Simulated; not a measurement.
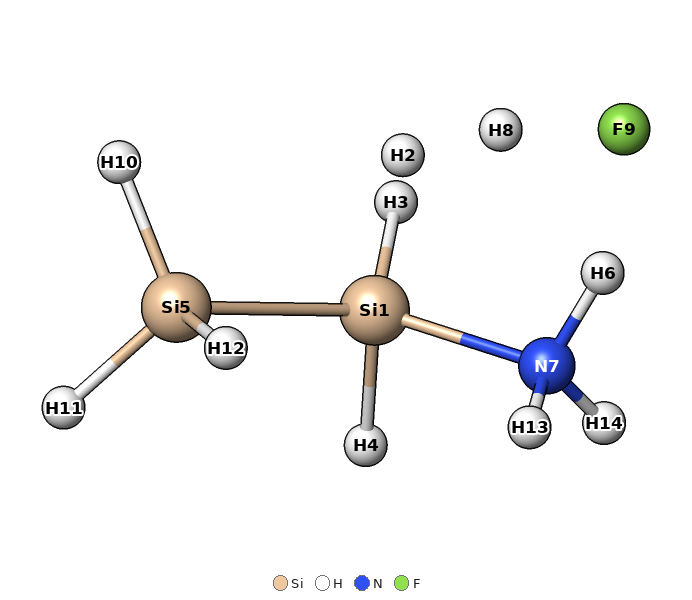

Sticks follow a distance rule. Harmonic vibrations computed with RKS PBE0-D4/def2-TZVP at a stationary point of the same level.

Question: How many imaginary frequencies does it have?

Answer: A first-order saddle point: one imaginary frequency, 715i cm⁻¹.

Question: How many vibrational modes are there, and where do they lie?

Answer: 36 modes: 715i, 42, 113, 156, 184, 272, 345, 418, 451, 506, 571, 647, 675, 755, 830, 862, 911, 923, 941, 979, 1023, 1067, 1215, 1371, 1525, 1642, 1677, 1895, 2045, 2201, 2208, 2242, 2250, 2551, 3510, 3585 cm⁻¹.

Cost: the PBE0-D4/def2-TZVP vibrational analysis behind this (14 atoms in its input) took 1.8 min on 8 threads of Arm Neoverse V1. The host was shared, so the time is rough. The program was a development build.
